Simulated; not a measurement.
# The 1T-PdS2 bilayer (AA) under a gate

How does the 1T-PdS2 bilayer (AA) take up charge from its gate?

Program: an electronic-structure code. Level of theory: plane-wave DFT, PBE-D3(BJ), built-in PAW. Results are calculated unless marked as measured.

## (1) Set-up

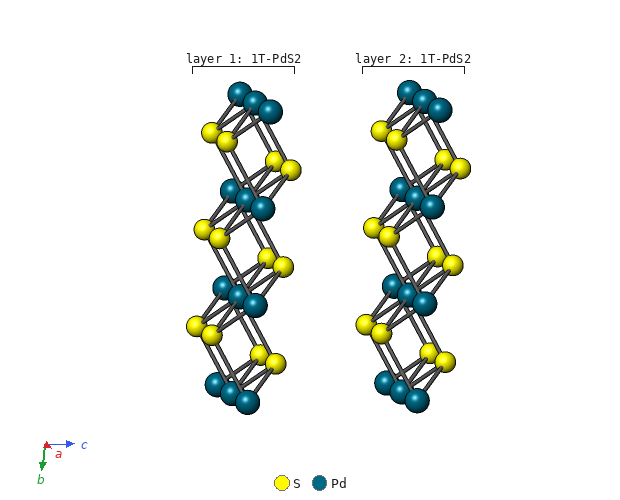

The cell as given, from the side, with the c axis across the page (sulfur yellow, palladium blue). 2×3×1 cells are drawn. Some periodic images of atoms are drawn too.

The cell holds 6 atoms: 4 S and 2 Pd. Cell: a = 3.550 Å, b = 3.550 Å, c = 45.757 Å, α = 90.0°, β = 90.0°, γ = 120.0°. Regions: layer 1: 1T-PdS2, 3 atoms (2 S and 1 Pd); layer 2: 1T-PdS2, 3 atoms (2 S and 1 Pd). Vacuum lies along c.

## (2) Relaxing the slab

The starting cell is a guess, so the in-plane lattice and the atoms are relaxed first, with the slab cut off from its images along the normal.

input.yaml reads:

```yaml
crystal:
  lattice:
    - [3.55, 0.0, 0.0]
    - [-1.775, 3.0743901834, 0.0]
    - [0.0, 0.0, 45.7565264467]
  atoms:
    - { symbol: S, position: [0.6666666667, 0.3333333333, 0.4196122715] }
    - { symbol: Pd, position: [0.0, 0.0, 0.4434150314] }
    - { symbol: S, position: [0.3333333333, 0.6666666667, 0.4672177913] }
    - { symbol: S, position: [0.6666666667, 0.3333333333, 0.5327822087] }
    - { symbol: Pd, position: [0.0, 0.0, 0.5565849686] }
    - { symbol: S, position: [0.3333333333, 0.6666666667, 0.5803877285] }
  periodic: [true, true, false]
kpoints:
  mp_grid: { grid: [12, 12, 1] }
hamiltonian:
  xc: pbe
  dispersion: d3bj
scf:
  occupations: { method: fermi_dirac, width: 0.05 }
  convergence: { dr2_threshold: 1.0e-09 }
relax:
  f_tol: 0.004
  max_steps: 90
  cell: {}
output:
  write_potential: true
  write_density: true
  volumetric_format: npy
```

Launch:

```bash
dft run input.yaml --threads 4 --pin off --max-ram 16384MiB --backend cpu --events-out ev --progress --plain --runs-dir out
```

Numbers of over 12 decimals in the logs are rounded to 6 here.

The program printed:

```text
Warning: relax.cell: scf.convergence.dr2_threshold = 1e-9 eV is looser than the 1.99170778742e-10 eV advised for a relaxation that steers and ends on the stress (1e-10 eV for each atom of the cell: 6, times the square of relax.cell.stress_2d_tol = 0.05 N/m over 17.4 Å (the atoms' height at the walk's start and 5 Å past either face), 2.881e-2 GPa, over a crystal's default 0.05). What an SCF threshold leaves in a stress goes as its square root, and in the free energy as the threshold itself, and one threshold admits the most on a small cell: [figures from the program's tests cut] Set scf.convergence.dr2_threshold to 1.99170778742e-10 eV or tighter. [rest of the remark cut]
Engine: dft, aarch64-unknown-linux-gnu
Pseudopotentials: kind: paw
Pseudopotential: S, paw, valence charge 6, recommended cutoff 420 eV (normal), S.paw
Pseudopotential: Pd, paw, valence charge 18, recommended cutoff 420 eV (normal), Pd.paw
Functional definition: PBE
  parameter kappa = 0.804
  parameter beta = 0.066725
  exchange = pbe_x(kappa = kappa, mu = beta*pi^2/3)
  correlation = pbe_c(beta = beta)
Crystal: 6 atoms, lattice volume = 499.391 Å³
Basis set: ecut = 420 eV, 9639 PW (Γ), exchange–correlation on 48×48×640 points (8 copies of the dense FFT grid, shifted against one another)
Bands: 36, of which v1, the nominal top of the filled ones, is band 30 counted from 1 (29 counted from 0)
Symmetry: 12 space group operations
Space group: P-3m1 (ITA 164), of the structure as read, at distance tolerance 7.9e-5 Å
k-points: 19 of 144
Non-local potential: S, projectors of the file, l = 0: 2, l = 1: 2, l = 2: 2
Non-local potential: Pd, projectors of the file, l = 0: 2, l = 1: 2, l = 2: 2, l = 3: 1
PAW form: soft (Blöchl's): semilocal exchange-correlation on the pseudo side does not see the compensation charge
PAW one-centre angular grid: S, 110 points (default); XC on 64 Gauss nodes
PAW one-centre angular grid: Pd, 590 points (default); XC on 64 Gauss nodes
Initial density: superposition of atomic densities (neutral atoms: chi_scale 0, normalization atom), corrected by the library's trained network
Initial wavefunctions: pseudopotential atomic-orbital guess
Functional: x = pbe(κ = 0.804, μ = 0.219515), c = pbe(β = 0.066725)
SCF iter   1: F=—  HF=-17556.396622 eV  |F-HF|=—  |Δ(HF+E_count)|=         —  Δρ=2.14e-3  dr2=1.55e-2  ethr=1.77e-3  ⟨swp⟩=21.1  Hψ=6188  notcnv=0
preconditioner: auto → Resta (q_TF=auto, 1.917 Å⁻¹)  ε∞=2.6  [insulator: Δε(μ)=0.654 eV  Ē_g=8.582 eV  σ=0.050 eV  W_gap=1.00  n_scr=26 (ndim 8)  ℏωp=11.0 eV  f_vac=0.760  D(μ)=0.01/eV (n_scr^D=0)  ε∞_Penn≈2.6  vacuum switching on, ρ_ref=5.3e-3 e/Å³]
SCF iter   2: F=—  HF=-17556.395443 eV  |F-HF|=—  |Δ(HF+E_count)|=   1.18e-3  Δρ=9.99e-4  dr2=3.65e-3  ethr=2.59e-5  ⟨swp⟩=3.7  Hψ=1875  notcnv=0  defer=4
SCF iter   3: F=—  HF=-17556.396504 eV  |F-HF|=—  |Δ(HF+E_count)|=   1.06e-3  Δρ=5.72e-4  dr2=9.18e-3  ethr=6.08e-6  ⟨swp⟩=3.5  Hψ=1623  notcnv=0  defer=4  recentre
SCF iter   4: F=—  HF=-17556.395617 eV  |F-HF|=—  |Δ(HF+E_count)|=   8.87e-4  Δρ=1.18e-4  dr2=8.66e-5  ethr=6.08e-6  ⟨swp⟩=2.4  Hψ=961  notcnv=0  defer=4
SCF iter   5: F=—  HF=-17556.395552 eV  |F-HF|=—  |Δ(HF+E_count)|=   6.54e-5  Δρ=1.16e-4  dr2=8.22e-5  ethr=1.44e-7  ⟨swp⟩=3.4  Hψ=1631  notcnv=0  defer=4
SCF iter   6: F=—  HF=-17556.395545 eV  |F-HF|=—  |Δ(HF+E_count)|=   6.52e-6  Δρ=3.14e-5  dr2=9.85e-6  ethr=1.37e-7  ⟨swp⟩=3.0  Hψ=1201  notcnv=0  defer=4
SCF iter   7: F=—  HF=-17556.395536 eV  |F-HF|=—  |Δ(HF+E_count)|=   9.07e-6  Δρ=1.63e-5  dr2=4.09e-6  ethr=1.64e-8  ⟨swp⟩=2.9  Hψ=1474  notcnv=0  defer=4
SCF iter   8: F=—  HF=-17556.395628 eV  |F-HF|=—  |Δ(HF+E_count)|=   9.16e-5  Δρ=9.31e-6  dr2=1.25e-6  ethr=6.82e-9  ⟨swp⟩=1.4  Hψ=820  notcnv=0  defer=4
SCF iter   9: F=—  HF=-17556.395628 eV  |F-HF|=—  |Δ(HF+E_count)|=   5.85e-8  Δρ=1.74e-6  dr2=1.67e-8  ethr=2.08e-9  ⟨swp⟩=3.2  Hψ=1331  notcnv=0  defer=4
SCF iter  10: F=—  HF=-17556.395628 eV  |F-HF|=—  |Δ(HF+E_count)|=   1.77e-9  Δρ=1.11e-6  dr2=8.87e-9  ethr=2.78e-11  ⟨swp⟩=3.4  Hψ=1719  notcnv=0  defer=4
SCF iter  11: F=—  HF=-17556.395628 eV  |F-HF|=—  |Δ(HF+E_count)|=   1.16e-9  Δρ=5.71e-7  dr2=4.37e-9  ethr=1.48e-11  ⟨swp⟩=2.1  Hψ=1087  notcnv=0  defer=4
SCF iter  12: F=-17556.395628 eV  HF=-17556.395628 eV  |F-HF|=3.49e-10  |Δ(HF+E_count)|=  5.93e-10  Δρ=2.07e-7  dr2=3.54e-10  ethr=1.67e-12  ⟨swp⟩=9.4  Hψ=5840  notcnv=0
SCF 1 converged in 12 iterations: F = -17556.395628 eV  dr2 = 3.54e-10
  greatest PAW one-centre occupation: 0.999 electrons in one spin orbital (limit 2), on the Pd atom at site 4 (counted from 0), in its partial waves of l = 0
relax step   1: F+E_penalty+E_count = -17556.39562750 eV  Δ(F+E_penalty+E_count) = +0.000e0 eV  max|allowed force component| = 1.744e0 eV/Å  Δτ_max = 0.0000 Å  P = +9.522 N/m  Ω = 499.391 Å³  fix = [c, alpha, beta]  reactions: c +0.000 N/m  (12 SCF iters, accepted)
Crystal: 6 atoms, lattice volume = 494.236 Å³
Basis set: ecut = 420 eV, 9555 PW (Γ), exchange–correlation on 48×48×640 points (8 copies of the dense FFT grid, shifted against one another)
Initial density: handed on by an earlier stage of this run
Initial wavefunctions: those handed on with the density
iter 1 solved again at ethr=3.10e-4 eV; its pass at ethr=3.10e-3 eV (dr2=1.86e-1 eV) is discarded
SCF iter   1: F=—  HF=-17556.942683 eV  |F-HF|=—  |Δ(HF+E_count)|=         —  Δρ=8.24e-3  dr2=1.76e-1  ethr=3.10e-4  ⟨swp⟩=2.5  Hψ=5267  notcnv=0
preconditioner: auto → LDOS  [insulator: Δε(μ)=0.347 eV  Ē_g=8.173 eV  σ=0.050 eV  W_gap=0.94  n_scr=26 (ndim 8)  ℏωp=11.1 eV  f_vac=0.756  D(μ)=0.15/eV (n_scr^D=2)  ε∞_Penn≈2.8  β→1.0]
SCF iter   2: F=—  HF=-17557.000706 eV  |F-HF|=—  |Δ(HF+E_count)|=   5.80e-2  Δρ=5.39e-3  dr2=8.85e-1  ethr=2.94e-4  ⟨swp⟩=4.9  Hψ=1628  notcnv=0  defer=2  recentre
preconditioner: auto → Resta (q_TF=auto, 1.920 Å⁻¹)  ε∞=2.8  [insulator: Δε(μ)=0.486 eV  Ē_g=8.200 eV  σ=0.050 eV  W_gap=0.98  n_scr=26 (ndim 8)  ℏωp=11.1 eV  f_vac=0.757  D(μ)=0.04/eV (n_scr^D=0)  ε∞_Penn≈2.8  vacuum switching on, ρ_ref=4.9e-3 e/Å³  β→0.5]
SCF iter   3: F=—  HF=-17556.929151 eV  |F-HF|=—  |Δ(HF+E_count)|=   7.16e-2  Δρ=3.41e-3  dr2=1.66e-1  ethr=2.94e-4  ⟨swp⟩=5.1  Hψ=1672  notcnv=0  defer=3
SCF iter   4: F=—  HF=-17556.917190 eV  |F-HF|=—  |Δ(HF+E_count)|=   1.20e-2  Δρ=1.00e-3  dr2=1.85e-3  ethr=2.77e-4  ⟨swp⟩=3.3  Hψ=1108  notcnv=0  defer=3
SCF iter   5: F=—  HF=-17556.917989 eV  |F-HF|=—  |Δ(HF+E_count)|=   7.99e-4  Δρ=3.82e-4  dr2=1.43e-3  ethr=3.09e-6  ⟨swp⟩=3.2  Hψ=1561  notcnv=0  defer=3
[...]
SCF iter   8: F=—  HF=-17556.965889 eV  |F-HF|=—  |Δ(HF+E_count)|=   1.18e-4  Δρ=3.62e-5  dr2=2.87e-5  ethr=7.23e-8  ⟨swp⟩=2.7  Hψ=1373  notcnv=0
SCF iter   9: F=—  HF=-17556.965885 eV  |F-HF|=—  |Δ(HF+E_count)|=   4.11e-6  Δρ=1.71e-5  dr2=7.19e-6  ethr=4.78e-8  ⟨swp⟩=1.8  Hψ=875  notcnv=0
SCF iter  10: F=—  HF=-17556.965885 eV  |F-HF|=—  |Δ(HF+E_count)|=   1.93e-7  Δρ=3.92e-6  dr2=1.19e-7  ethr=1.20e-8  ⟨swp⟩=3.2  Hψ=1357  notcnv=0
SCF iter  11: F=—  HF=-17556.965973 eV  |F-HF|=—  |Δ(HF+E_count)|=   8.79e-5  Δρ=1.51e-6  dr2=2.60e-8  ethr=1.99e-10  ⟨swp⟩=3.3  Hψ=1600  notcnv=0
SCF iter  12: F=-17556.965973 eV  HF=-17556.965973 eV  |F-HF|=9.97e-10  |Δ(HF+E_count)|=   1.43e-9  Δρ=3.24e-7  dr2=7.48e-10  ethr=1.67e-12  ⟨swp⟩=10.4  Hψ=6532  notcnv=0
SCF 3 converged in 12 iterations: F = -17556.965973 eV  dr2 = 7.48e-10
relax step   3: F+E_penalty+E_count = -17556.96597303 eV  Δ(F+E_penalty+E_count) = -4.815e-2 eV  max|allowed force component| = 1.264e-1 eV/Å  Δτ_max = 0.1946 Å  P = +0.673 N/m  Ω = 491.536 Å³  energy of the carried Pulay correction = +3.676e-4 eV  fix = [c, alpha, beta]  reactions: c +0.000 N/m  (12 SCF iters, accepted)
[...]
relax step   4: F+E_penalty+E_count = -17556.93120164 eV  Δ(F+E_penalty+E_count) = +3.477e-2 eV  max|allowed force component| = 3.067e-1 eV/Å  Δτ_max = 0.1950 Å  P = +0.549 N/m  Ω = 495.881 Å³  energy of the carried Pulay correction = +1.635e-4 eV  fix = [c, alpha, beta]  (10 SCF iters, rejected (line search))
[...]
relax step   5: F+E_penalty+E_count = -17556.97306945 eV  Δ(F+E_penalty+E_count) = -7.096e-3 eV  max|allowed force component| = 3.657e-2 eV/Å  Δτ_max = 0.0499 Å  P = +0.195 N/m  Ω = 495.314 Å³  energy of the carried Pulay correction = +1.901e-4 eV  fix = [c, alpha, beta]  reactions: c +0.000 N/m  (11 SCF iters, accepted)
[...]
relax step   6: F+E_penalty+E_count = -17556.97418337 eV  Δ(F+E_penalty+E_count) = -1.114e-3 eV  max|allowed force component| = 6.412e-3 eV/Å  Δτ_max = 0.0271 Å  P = -0.096 N/m  Ω = 497.098 Å³  energy of the carried Pulay correction = +1.067e-4 eV  fix = [c, alpha, beta]  reactions: c -0.000 N/m  (9 SCF iters, accepted)
[...]
relax step   7: F+E_penalty+E_count = -17556.97423524 eV  Δ(F+E_penalty+E_count) = -5.187e-5 eV  max|allowed force component| = 1.408e-3 eV/Å  Δτ_max = 0.0028 Å  P = -0.001 N/m  Ω = 496.827 Å³  energy of the carried Pulay correction = +1.193e-4 eV  fix = [c, alpha, beta]  reactions: c -0.000 N/m  (8 SCF iters, accepted)
Initial wavefunctions: pseudopotential atomic-orbital guess (no wavefunctions were taken with the density)
iter 1 solved again at ethr=3.51e-7 eV; its pass at ethr=3.10e-3 eV (dr2=2.11e-4 eV) is discarded
SCF iter   1: F=—  HF=-17556.974151 eV  |F-HF|=—  |Δ(HF+E_count)|=         —  Δρ=4.02e-6  dr2=1.79e-8  ethr=3.51e-7  ⟨swp⟩=5.5  Hψ=8781  notcnv=0
eigensolver tolerance schedule: the retry pair's looser diagonalisation over-reported the residual by 11786.30 of it (diagonalisation noise at an unbounded share of the residual, at the tolerance the schedule requests for it); recorded, not acted on — ethr = c·dr2/N_el stays at c = 1.0e-1
SCF iter   2: F=—  HF=-17556.974127 eV  |F-HF|=—  |Δ(HF+E_count)|=   2.47e-5  Δρ=1.47e-6  dr2=1.59e-8  ethr=2.98e-11  ⟨swp⟩=6.2  Hψ=3028  notcnv=0
SCF iter   3: F=—  HF=-17556.974127 eV  |F-HF|=—  |Δ(HF+E_count)|=   5.09e-9  Δρ=6.11e-7  dr2=2.58e-9  ethr=2.65e-11  ⟨swp⟩=3.2  Hψ=1474  notcnv=0
SCF iter   4: F=-17556.974127 eV  HF=-17556.974127 eV  |F-HF|=3.82e-10  |Δ(HF+E_count)|=  8.80e-10  Δρ=1.79e-7  dr2=5.88e-10  ethr=1.67e-12  ⟨swp⟩=18.9  Hψ=6250  notcnv=0
SCF 8 converged in 4 iterations: F = -17556.974127 eV  dr2 = 5.88e-10
relax step   8: F+E_penalty+E_count = -17556.97412663 eV  Δ(F+E_penalty+E_count) = +1.086e-4 eV  max|allowed force component| = 1.399e-3 eV/Å  Δτ_max = 0.0000 Å  P = -0.005 N/m  Ω = 496.827 Å³  fix = [c, alpha, beta]  reactions: c -0.000 N/m  stress off target by 4.83e-3 N/m on what of the cell is left free  SCF on the basis re-selected at this cell (its energy is not comparable with the rows above)  (4 SCF iters)
basis re-selected at this cell: Δ(F+E_penalty+E_count) = +1.086e-4 eV, ΔP = -0.004 N/m vs the last step (what re-selecting the basis moved, of the pressure what is left beyond the Pulay correction that the steps carried, after the strain that the cell walked since its last selection, with what the two solves' SCF thresholds leave and, on support functions, any second-order correction that the steps lacked; it is no m [...]
WARN: The output density's exchange-correlation potential varies sharply where the density is thin. Do not read a vacuum level from v_tot or v_xc, or from such a field of the output density. On a cell that repeats whose density bears no net charge and no dipole along the vacuum's axis use v_es (v_loc + v_h of the components); under efield.dipole_correction with no amplitude use v_es + v_field, which holds any externa [...]
SCF converged after 4 iterations
Free energy (F): -17556.974127 eV
Harris-Foulkes:  -17556.974127 eV  (|F-HF|=3.82e-10)
Internal energy: -17556.962088 eV  (E = F + TS)
E sigma→0 (E₀):  -17556.968107 eV
Entropy (-TS):   -0.012039 eV (-2.007 meV/atom)
Fermi energy:    -5.394471 eV
--- Per-component energies (eV) ---
  E_band       = -1535.907852
  E_kinetic    = 1447.643877
  E_local      = -264085.072136  (includes V_loc(G=0)·N_el)
  E_nonlocal   = 545.110797
  E_hartree    = 131000.668513
  E_xc         = -724.672252
  E_vxc        = -771.725250  (∫ρ·V_xc dr)
  E_paw        = -9897.997961  (= ΣΔE_a)
  E_vpaw       = -673.197310  (= ΣTr[D̂ρ^β])
  E_aug_tail   = 0.000417  (compensation charges beyond the density's cutoff)
  E_ewald      = 124159.419247
  E_disp       = -2.062590  (pairwise vdW)
  E_smearing   = -0.012039  (= −TS)
  E_closure    = 0.000000  (closes the sum)
  Σ components = -17556.974127   (vs F -17556.974127, Δ=0.00e0)
--- Forces (eV/Å), atoms counted from 1 ---
  atom   1  S      0.00000000     0.00000000    -0.00078447
  atom   2  Pd    -0.00000000    -0.00000000     0.00139941
  atom   3  S      0.00000000    -0.00000000     0.00029650
  atom   4  S     -0.00000000     0.00000000    -0.00029650
  atom   5  Pd    -0.00000000     0.00000000    -0.00139941
  atom   6  S      0.00000000    -0.00000000     0.00078447
  max |Σ_I F_I| component: 2.31e-18 eV/Å
--- 2D stress c σ (N/m, compression-positive) ---
       -0.004826       0.000000       0.000000
       -0.000000      -0.004826       0.000000
        0.000000       0.000000      -0.000000
  P = ½ c Tr σ = -0.0048 N/m
--- Band table (eV; the first three rows and the last of 19) ---
  k-point 0: bands = [... 26 lower, -6.7824, -6.3701, -6.3701, -5.4889, -4.2004, -4.2004, -3.6400, -3.6400, ... 2 higher]
  k-point 1: bands = [... 26 lower, -6.7901, -6.4927, -6.3660, -5.3898, -4.4258, -4.3042, -3.9820, -3.6974, ... 2 higher]
  k-point 2: bands = [... 26 lower, -6.8820, -6.5725, -6.4217, -5.8851, -4.7342, -4.4936, -4.3681, -3.8109, ... 2 higher]
  k-point 18: bands = [... 26 lower, -7.7922, -7.7922, -7.2382, -7.2382, -5.2456, -5.2456, -4.0447, -4.0447, ... 2 higher]
  the weakly bound empty levels are not read free of the cell's end (no_gap_told)
--- Relaxed structure (7 steps of the walk, 6 accepted, 1 SCFs on fresh bases) ---
  F+E_penalty+E_count = -17556.97412663 eV   max|allowed force component| = 1.399e-3 eV/Å   (the final SCF, on the basis selected at the relaxed cell)
  cell:  # Å, volume = 496.8275 Å³
    - [3.540878, 0, 0]
    - [-1.770439, 3.066490, 0]
    - [0, 0, 45.7565264467]
  atoms:
    - { symbol: S, position: [0.666667, 0.333333, 0.422702] }
    - { symbol: Pd, position: [-3.217194192685916e-18, 0, 0.450160] }
    - { symbol: S, position: [0.333333, 0.666667, 0.476920] }
    - { symbol: S, position: [0.666667, 0.333333, 0.523080] }
    - { symbol: Pd, position: [3.217194192685916e-18, 0, 0.549840] }
    - { symbol: S, position: [0.333333, 0.666667, 0.577298] }
```

Wall time 61 s (4 threads of Arm Neoverse V1, shared host); peak memory 1 GiB; 4 min of CPU time.

Relaxation path:

```csv
step,energy less that of the first step (eV),largest force component (eV/Å),volume (Å³)
1,0.0000,1.7440,499.39
2,-0.5222,0.1875,494.24
3,-0.5703,0.1264,491.54
4,-0.5356,0.3067,495.88
5,-0.5774,0.0366,495.31
6,-0.5786,0.0064,497.10
7,-0.5786,0.0014,496.83
8*,-0.5785,0.0014,496.83
```

Relaxation steps marked * repeat the geometry before them on a plane-wave basis chosen anew for their cell, so energy and pressure can jump there. Relaxation step 4 was tried and not accepted.

Forces are held to the 12 operations that the run works with; a distortion that breaks them can't arise in this run.

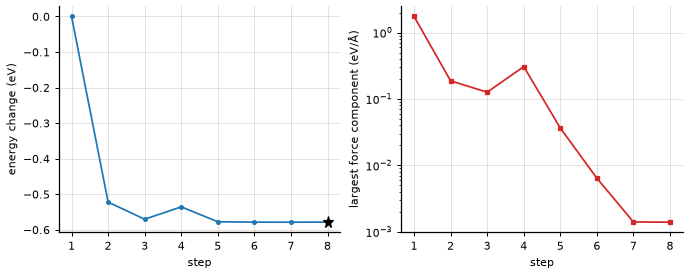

Energy and largest force along the relaxation. Stars mark steps on a basis chosen anew.

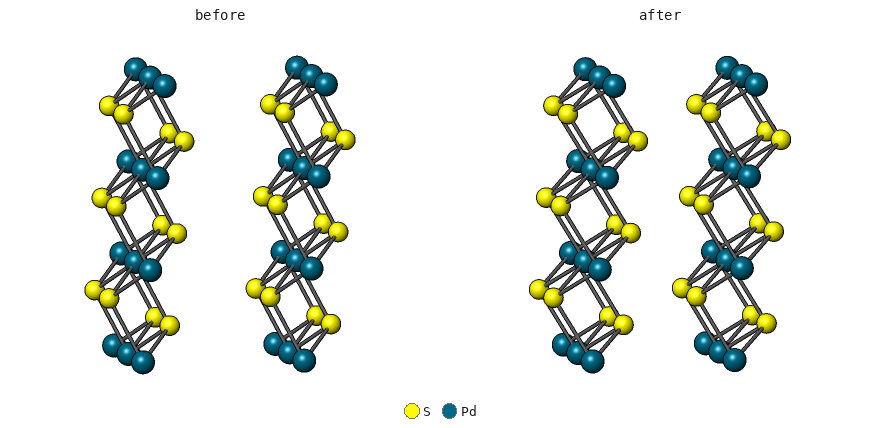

The structure before and after the relaxation, drawn at the same scale.

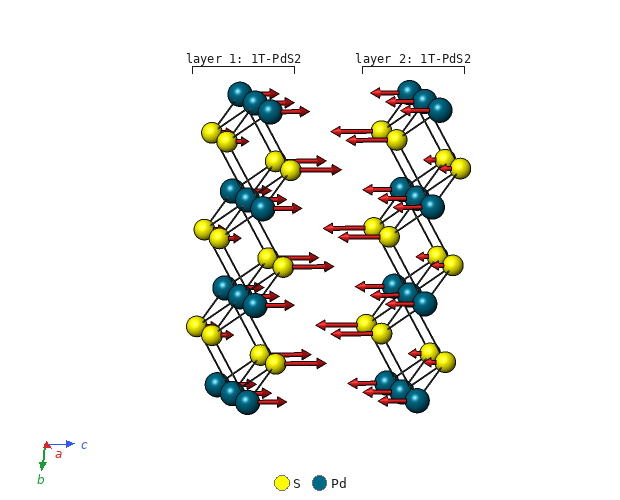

Displacements in the relaxation, exaggerated, measured against the changing cell; the longest in the cell stands for 0.44 Å. 2×3×1 cells are drawn. Some periodic images of atoms are drawn too.

```csv
cell as run,before,after,change
a (Å),3.550,3.541,-0.3 %
b (Å),3.550,3.541,-0.3 %
```

The atoms that moved most (Å, along periodic axes as changes of fractional coordinates times the final cell, across vacuum about the mean position):

```
atom     dx     dy      dz  length
  S3  0.000  0.000   0.444   0.444
  S4  0.000  0.000  -0.444   0.444
 Pd5  0.000  0.000  -0.309   0.309
 Pd2  0.000  0.000   0.309   0.309
  S1  0.000  0.000   0.141   0.141
  S6  0.000  0.000  -0.141   0.141
```

The relaxed structure:

```cif
data_structure
_symmetry_space_group_name_H-M 'P 1'
_symmetry_Int_Tables_number 1
_cell_length_a 3.5409
_cell_length_b 3.5409
_cell_length_c 45.7565
_cell_angle_alpha 90.000
_cell_angle_beta 90.000
_cell_angle_gamma 120.000
_cell_volume 496.83
loop_
_atom_site_label
_atom_site_type_symbol
_atom_site_fract_x
_atom_site_fract_y
_atom_site_fract_z
_atom_site_occupancy
S1 S 0.66667 0.33333 0.42270 1
Pd2 Pd 0.00000 0.00000 0.45016 1
S3 S 0.33333 0.66667 0.47692 1
S4 S 0.66667 0.33333 0.52308 1
Pd5 Pd 0.00000 0.00000 0.54984 1
S6 S 0.33333 0.66667 0.57730 1
```

This step gave:

| Property | Result |
| --- | --- |
| energy at zero smearing | -17556.9681 eV |

The lattice constant a goes from 3.550 to 3.541 Å.

[end of part 1 of 3]

[Logs are printed without paths, hosts, clocks, repeated set-up lines and the standing remarks that a program may print on its own settings, such as how far it seeks lower states.]

[Hosts, paths, dates, database ids (printed as entryN), source tags and the programs' standing remarks are cut or masked in the printed files.]

[Maps of the electrostatic potential energy from the program leave out the sawtooth potential of an applied field or a dipole correction, so their vacuum need not be flat; planar profiles and work functions include it.]
